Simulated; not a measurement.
A series of calculations on CH$_{10}$Si$_{2}$

**1. Relaxation**

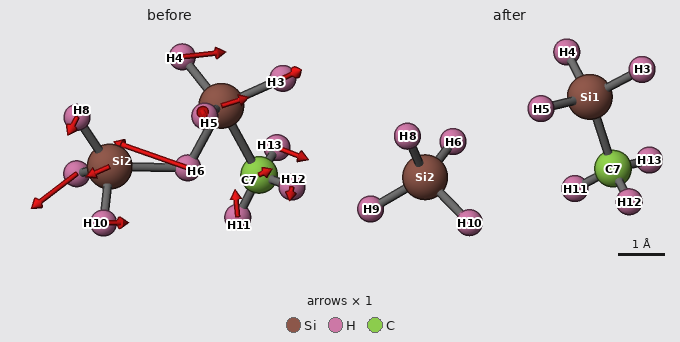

The structure of CH$_{10}$Si$_{2}$ (started from a transition state, displaced along its imaginary mode) before (left) and after (right) a relaxation, at one scale. The red arrows give the displacements, at their true length.

A ball-and-stick model, seen at a tilt.

The calculation used an electronic-structure code, RKS PBE0-D4/def2-TZVP.

Input
```yaml
crystal:
  periodic: [false, false, false]
  atoms:
    - {symbol: Si, position_ang: [-0.338216, 0.915307, 0.665707]}
    - {symbol: Si, position_ang: [1.461744, -1.192573, 0.220833]}
    - {symbol: H, position_ang: [-1.284442, 2.062043, 0.784550]}
    - {symbol: H, position_ang: [-0.470676, 0.162030, 2.010305]}
    - {symbol: H, position_ang: [1.012342, 1.615961, 0.485815]}
    - {symbol: H, position_ang: [0.049223, -0.303656, -0.350264]}
    - {symbol: C, position_ang: [-1.350439, 0.350030, -0.984283]}
    - {symbol: H, position_ang: [2.298330, -0.845750, 1.436094]}
    - {symbol: H, position_ang: [1.033970, -2.617522, 0.388472]}
    - {symbol: H, position_ang: [2.342825, -1.102806, -0.954608]}
    - {symbol: H, position_ang: [-1.169698, -0.516433, -1.687495]}
    - {symbol: H, position_ang: [-1.253850, 1.263005, -1.517620]}
    - {symbol: H, position_ang: [-2.331013, 0.210264, -0.497306]}
basis:
  gaussian: {orbitals: def2-TZVP}
hamiltonian: {xc: pbe0, dispersion: d4}
relax: {f_tol: 0.005, max_steps: 200}
```

Run as
```bash
dft run in.yaml --threads 4 --pin off --events-out ev --progress --plain --max-ram 9574MiB
```

Q: Summarise the run.

A: After 68 accepted moves (70 points after the start) the energy has fallen by 2.567 eV. The largest force component goes from 2.3 to 0.0041 eV/Å. The line search rejected the trial steps at points 10, 25 of the run, counted from 0. The forces were under the threshold at step 37 (counted from 0), but the run went on from there. H6 moves most after the best rigid fit: 1.91 Å. By element the largest moves are H 1.91 Å, Si 0.66 Å, C 0.36 Å. Some distances before and after: Si1–H6 1.633 → 3.404 Å, Si1–Si2 2.807 → 4.048 Å, Si2–H6 1.764 → 1.486 Å, Si1–C7 2.017 → 1.870 Å. Bonds break, among them: Si1–H6 (1.63 → 3.40 Å). Among the angles between lasting bonds that change: H3–Si1–C7 87.8° → 110.7°, Si1–C7–H11 130.1° → 110.8°, H6–Si2–H8 125.9° → 109.6°. The run took 2.4 min on 4 threads of AMD EPYC 7R43 64-Core, on a shared host.

**2. Relaxation**

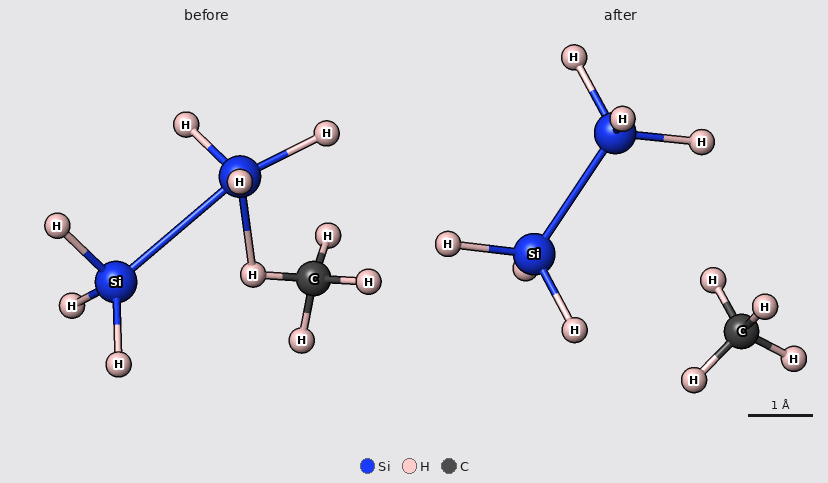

The structure of CH10Si2 (started from a transition state, displaced along its imaginary mode) before (left) and after (right) a relaxation, at one scale.

A ball-and-stick model, seen at a tilt.

Method: RKS PBE0-D4/def2-TZVP.

Input file:
```yaml
crystal:
  periodic: [false, false, false]
  atoms:
    - {symbol: Si, position_ang: [-0.064596, 0.895581, 0.815703]}
    - {symbol: Si, position_ang: [1.461317, -1.102888, 0.296597]}
    - {symbol: H, position_ang: [-1.238544, 1.911767, 0.779731]}
    - {symbol: H, position_ang: [-0.410522, 0.170056, 2.004345]}
    - {symbol: H, position_ang: [1.084081, 1.762877, 0.628353]}
    - {symbol: H, position_ang: [-0.492454, -0.161451, -0.565586]}
    - {symbol: C, position_ang: [-1.302283, 0.223992, -1.049194]}
    - {symbol: H, position_ang: [2.350605, -0.885814, 1.457538]}
    - {symbol: H, position_ang: [0.959046, -2.514197, 0.404152]}
    - {symbol: H, position_ang: [2.378931, -1.121911, -0.924279]}
    - {symbol: H, position_ang: [-1.256170, -0.551225, -1.783561]}
    - {symbol: H, position_ang: [-1.242116, 1.215565, -1.562729]}
    - {symbol: H, position_ang: [-2.227195, 0.157548, -0.500871]}
basis:
  gaussian: {orbitals: def2-TZVP}
hamiltonian: {xc: pbe0, dispersion: d4}
relax: {f_tol: 0.005, max_steps: 200}
```

Launched with:
```bash
dft run in.yaml --threads 4 --pin off --events-out ev --progress --plain --max-ram 9574MiB
```

Question: Describe what moved and what it gained.

Answer: The atom that moves furthest after the best rigid fit is H6 (1.83 Å). By element the largest moves are H 1.83 Å, Si 1.07 Å, C 0.98 Å. Among the contacts that change: Si1–H6 1.791 → 4.578 Å, Si1–C7 2.337 → 4.336 Å, Si1–Si2 2.567 → 2.339 Å, H6–C7 1.019 → 1.090 Å. Among the angles between lasting bonds that change: Si2–Si1–H3 162.5° → 110.7°, Si2–Si1–H4 85.3° → 110.1°, Si2–Si1–H5 88.2° → 110.1°. Over 31 accepted moves (36 points after the start) the energy falls by 306.3 kJ/mol. The largest force component goes from 3.6 to 0.0035 eV/Å. The line search rejected the trial steps at points 12, 18, 19, 26, 28 of the run, counted from 0. The forces were under the threshold at step 20 (counted from 0), but the run went on from there. Cost: 74 s on 4 threads of AMD EPYC 7R43 64-Core, with other jobs on the host.

**3. Reaction**

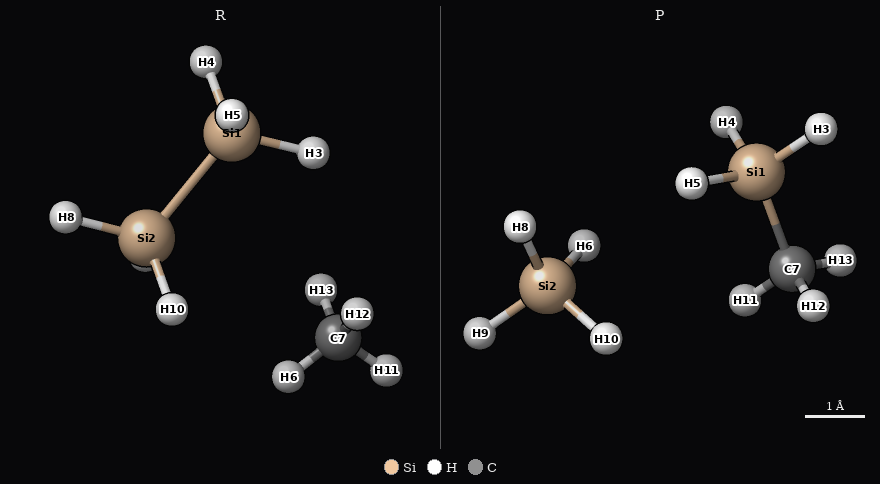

Reactant (R) and product (P) of one elementary step of CH₁₀Si₂. The picture is a ball-and-stick view, seen at a tilt.

Stationary points at PBE0-D4/def2-TZVP, single-point energies with PBE-QIDH, BLYP-D4, CCSD(T)/CBS (def2-TZVPP where no basis is named). The energies are electronic, without zero-point or thermal terms, and both ends are the minima reached downhill from the saddle, with any fragments still in contact. CCSD(T)/CBS stands for a frozen-core estimate: MP2 correlation extrapolated from def2-TZVPP and def2-QZVPP, CCSD(T) minus MP2 from the smaller set.

R:
```xyz
13

Si    0.5275    1.1225    1.6712
Si    1.4219   -0.7823    0.6510
H    -0.6656    1.6073    0.9276
H     0.1224    0.8115    3.0687
H     1.5423    2.2101    1.7030
H    -0.7873   -0.9667   -2.1841
C    -1.5632   -0.2727   -1.8620
H     2.6176   -1.2450    1.4065
H     0.4202   -1.8814    0.6291
H     1.8317   -0.4799   -0.7464
H    -2.3675   -0.2604   -2.5971
H    -1.1413    0.7279   -1.7695
H    -1.9589   -0.5911   -0.8978
```

P:
```xyz
13

Si   -0.8209    1.3655    0.6464
Si    1.8093   -1.6777    0.1891
H    -1.1646    2.8056    0.7963
H    -1.3971    0.6246    1.8006
H     0.6617    1.2389    0.7087
H     0.4523   -1.7889    0.7834
C    -1.4768    0.6954   -0.9715
H     2.7012   -0.9394    1.1167
H     2.3527   -3.0404   -0.0442
H     1.7215   -0.9551   -1.1051
H    -1.2370   -0.3645   -1.0789
H    -1.0398    1.2302   -1.8177
H    -2.5624    0.8057   -1.0234
```

### Predict the saddle point between them and the barrier.

Counted by bonded pieces, R holds CH₄ + Si₂H₆ and P holds CH₆Si + SiH₄. From R over the saddle to P, bonds form: Si1–C7 (4.34 → 2.18 → 1.87 Å), Si2–H6 (3.60 → 2.05 → 1.49 Å). Bonds break: Si1–Si2 (2.34 → 2.69 → 4.05 Å), H6–C7 (1.09 → 1.34 → 3.60 Å). The saddle has one imaginary mode, 1386i cm⁻¹. With PBE-QIDH the barrier is 82.4 kcal/mol from R and 80.1 kcal/mol from P, and P lies 2.3 kcal/mol above R.

```csv
level,barrier from R (kcal/mol),barrier from P (kcal/mol),P less R (kcal/mol)
PBE-QIDH,82.4,80.1,2.3
BLYP-D4,78.6,76.0,2.6
CCSD(T)/CBS,83.9,82.1,1.8
```

Against CCSD(T)/CBS, PBE-QIDH comes closest on the barrier from R (−1.5 kcal/mol) and BLYP-D4 misses most (−5.3 kcal/mol).

Saddle geometry:

```xyz
13

Si   -0.2014    0.9054    0.7407
Si    1.4615   -1.1477    0.2587
H    -1.2615    1.9869    0.7821
H    -0.4406    0.1660    2.0073
H     1.0482    1.6894    0.5571
H    -0.2216   -0.2326   -0.4579
C    -1.3264    0.2870   -1.0167
H     2.3245   -0.8658    1.4468
H     0.9965   -2.5659    0.3963
H     2.3609   -1.1124   -0.9394
H    -1.2129   -0.5338   -1.7355
H    -1.2480    1.2393   -1.5402
H    -2.2791    0.1839   -0.4991
```

The saddle point in the same view, with dashed sticks for the bonds that form or break:

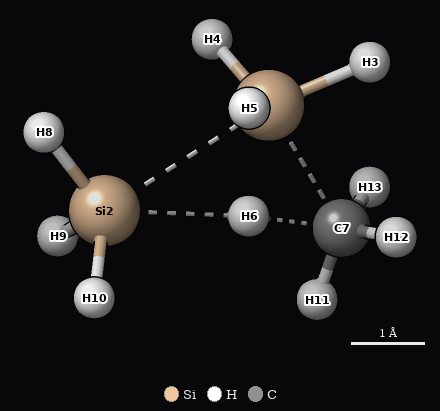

Limits of the set-up: the start holds two separate molecules, 2.9 Å apart at their closest, whose relative position is a soft coordinate.

**4. Path**

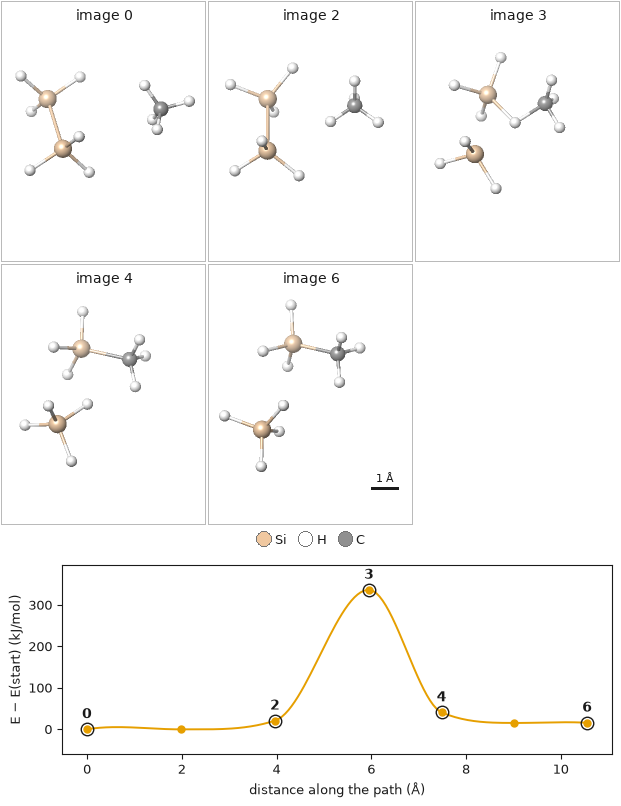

A nudged-elastic-band calculation for CH10Si2, made up of Si₂H₆ and CH4. Images are numbered from 0 (start) to 6 (end). The picture is a ball-and-stick view, seen at a tilt.

All numbers below come from an electronic-structure code, RKS PBE0-D4/def2-SVP.

The input:
```yaml
crystal:
  periodic: [false, false, false]
  atoms:
    - {symbol: Si, position_ang: [0.569483, 1.100630, 1.672046]}
    - {symbol: Si, position_ang: [1.423098, -0.805415, 0.619564]}
    - {symbol: H, position_ang: [-0.630006, 1.606564, 0.953287]}
    - {symbol: H, position_ang: [0.184382, 0.781644, 3.073324]}
    - {symbol: H, position_ang: [1.597932, 2.175486, 1.696236]}
    - {symbol: H, position_ang: [-0.835988, -0.936897, -2.178961]}
    - {symbol: C, position_ang: [-1.597735, -0.236583, -1.837409]}
    - {symbol: H, position_ang: [2.625657, -1.289486, 1.350304]}
    - {symbol: H, position_ang: [0.407789, -1.892025, 0.604811]}
    - {symbol: H, position_ang: [1.812805, -0.495144, -0.781818]}
    - {symbol: H, position_ang: [-2.414203, -0.207791, -2.558513]}
    - {symbol: H, position_ang: [-1.162182, 0.757942, -1.743114]}
    - {symbol: H, position_ang: [-1.980932, -0.559025, -0.869558]}
basis:
  gaussian: {orbitals: def2-SVP}
hamiltonian: {xc: pbe0, dispersion: d4}
neb:
  images: 5
  climbing: true
  max_iterations: 40
  initial_path: idpp
  final_atoms:
    - {symbol: Si, position_ang: [-0.857687, 1.310819, 0.708688]}
    - {symbol: Si, position_ang: [1.813662, -1.677655, 0.142155]}
    - {symbol: H, position_ang: [-1.218903, 2.734589, 0.947747]}
    - {symbol: H, position_ang: [-1.474492, 0.485401, 1.781745]}
    - {symbol: H, position_ang: [0.622077, 1.187732, 0.822961]}
    - {symbol: H, position_ang: [0.434526, -1.838508, 0.670367]}
    - {symbol: C, position_ang: [-1.441562, 0.756237, -0.978987]}
    - {symbol: H, position_ang: [2.660947, -1.003802, 1.156654]}
    - {symbol: H, position_ang: [2.377206, -3.016981, -0.166159]}
    - {symbol: H, position_ang: [1.772881, -0.863694, -1.099084]}
    - {symbol: H, position_ang: [-1.188940, -0.291836, -1.152587]}
    - {symbol: H, position_ang: [-0.974685, 1.353150, -1.765665]}
    - {symbol: H, position_ang: [-2.524930, 0.864449, -1.067634]}
```

Launched with:
```bash
dft run in.yaml --threads 4 --pin off --events-out ev --progress --plain --max-ram 9574MiB
```

Describe the mechanism and the energy profile.

Breaking: C–H (1.09 → 3.60 Å), Si–Si (2.34 → 4.05 Å). Forming: C–Si (4.34 → 1.87 Å), H–Si (3.60 → 1.49 Å). The highest point, image 3, lies 336.4 kJ/mol above the start and 320.8 kJ/mol above the end; the end is at +15.7 kJ/mol relative to the start. The band converged in 24 iterations. The largest component of the band force went from 3.1 to 0.05 eV/Å. The climbing image converged on the top of the path. The largest force component is 0.27 eV/Å at the start and 0.28 eV/Å at the end; unless such forces sit on atoms held in place, that end is no minimum, and the barrier measured from it can be far off.

Limits of the set-up: the start holds two separate molecules, 2.9 Å apart at their closest, whose relative position is a soft coordinate.

The run took 2.7 min on 4 threads of AMD EPYC 7R43 64-Core, with other jobs on the host.
